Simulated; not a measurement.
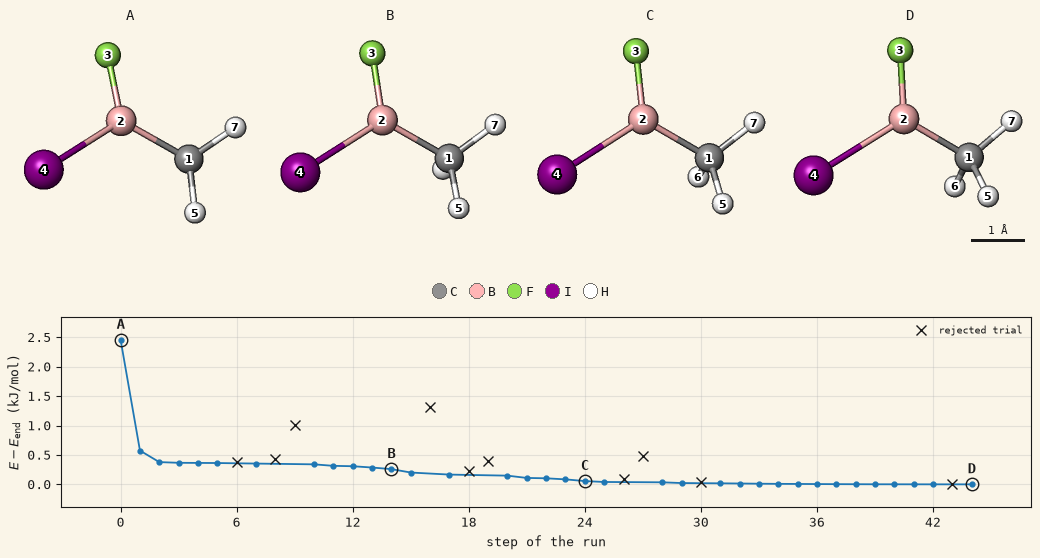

Frames of a relaxation of CH₃BFI, marked on the history of the run. Style: ball-and-stick. Shown at a tilt.

The start comes from PBE-D4/def2-SVP.

Level of theory: RKS PBE0-D4/def2-TZVP.

Input
```yaml
crystal:
  periodic: [false, false, false]
  atoms:
    - {symbol: C, position_ang: [0.054432, 0.758802, -0.018279]}
    - {symbol: B, position_ang: [0.082031, -0.797108, 0.112992]}
    - {symbol: F, position_ang: [0.920527, -1.399381, 0.951646]}
    - {symbol: I, position_ang: [-1.217358, -2.096096, -1.028205]}
    - {symbol: H, position_ang: [-0.660414, 1.141027, -0.767657]}
    - {symbol: H, position_ang: [-0.192443, 1.200782, 0.972152]}
    - {symbol: H, position_ang: [1.074425, 1.123974, -0.268350]}
basis:
  gaussian: {orbitals: def2-TZVP}
hamiltonian: {xc: pbe0, dispersion: d4}
relax: {f_tol: 0.005, max_steps: 150}
```

Command:
```bash
dft run in.yaml --threads 2 --pin off --events-out ev --progress --plain --max-ram 32768MiB --backend cpu
```

Q: What happens along the run?

A: The energy falls by 2.46 kJ/mol in 34 accepted moves (44 points after the start). Largest force component: 0.47 eV/Å at the start, 0.0048 eV/Å at the end. The line search rejected the trial steps at points 6, 8, 9, 16, 18, 19, 26, 27 and more of the run, counted from 0. The forces were under the threshold at step 5 (counted from 0), but the run went on from there. H6 moves most after the best rigid fit: 0.59 Å. By element the largest moves are H 0.59 Å, F 0.57 Å, I 0.56 Å, B 0.09 Å, C 0.04 Å. Near-neighbour distances that change, for instance: C1–H6 1.112 → 1.095 Å, B2–F3 1.330 → 1.315 Å, B2–I4 2.163 → 2.149 Å, C1–H5 1.104 → 1.093 Å. Bond angles that change, for instance: B2–C1–H5 114.4° → 110.7°, H5–C1–H6 108.9° → 105.9°, H6–C1–H7 105.9° → 108.8°. Among other motions, groups turn about C1–B2 by about 55°. From step 0 to 14: I and H atoms move most (0.19 Å), energy −2.20 kJ/mol. From step 14 to 24: H6 moves most (0.18 Å), energy −0.20 kJ/mol. From step 24 to 44: F3 moves most (0.23 Å), energy −0.06 kJ/mol.

| step | E − E(0), kJ/mol | largest force component, eV/Å | note |
| --- | --- | --- | --- |
| 0 | 0.00 | 0.4709 |  |
| 1 | -1.88 | 0.1599 |  |
| 2 | -2.08 | 0.0621 |  |
| 3 | -2.09 | 0.0191 |  |
| 4 | -2.09 | 0.0137 |  |
| 5 | -2.09 | 0.0024 |  |
| 6 | -2.07 | 0.0957 | rejected |
| 7 | -2.10 | 0.0248 |  |
| 8 | -2.03 | 0.1630 | rejected |
| 9 | -1.44 | 0.2826 | rejected |
| 10 | -2.12 | 0.0100 |  |
| 12 | -2.15 | 0.1041 |  |
| 14 | -2.20 | 0.1201 |  |
| 15 | -2.25 | 0.0601 |  |
| 17 | -2.29 | 0.0071 |  |
| 19 | -2.06 | 0.1813 | rejected |
| 21 | -2.35 | 0.0404 |  |
| 23 | -2.37 | 0.0584 |  |
| 24 | -2.40 | 0.0134 |  |
| 26 | -2.36 | 0.1071 | rejected |
| 28 | -2.42 | 0.0038 |  |
| 30 | -2.42 | 0.0595 | rejected |
| 31 | -2.44 | 0.0214 |  |
| 33 | -2.44 | 0.0259 |  |
| 35 | -2.45 | 0.0329 |  |
| 37 | -2.45 | 0.0142 |  |
| 39 | -2.45 | 0.0054 |  |
| 40 | -2.45 | 0.0084 |  |
| 42 | -2.46 | 0.0036 |  |
| 44 | -2.46 | 0.0048 |  |

Cost: the PBE0-D4/def2-TZVP relaxation behind this (7 atoms in its input) needed 2.2 min on 2 threads (processor not recorded). The program was a development build.
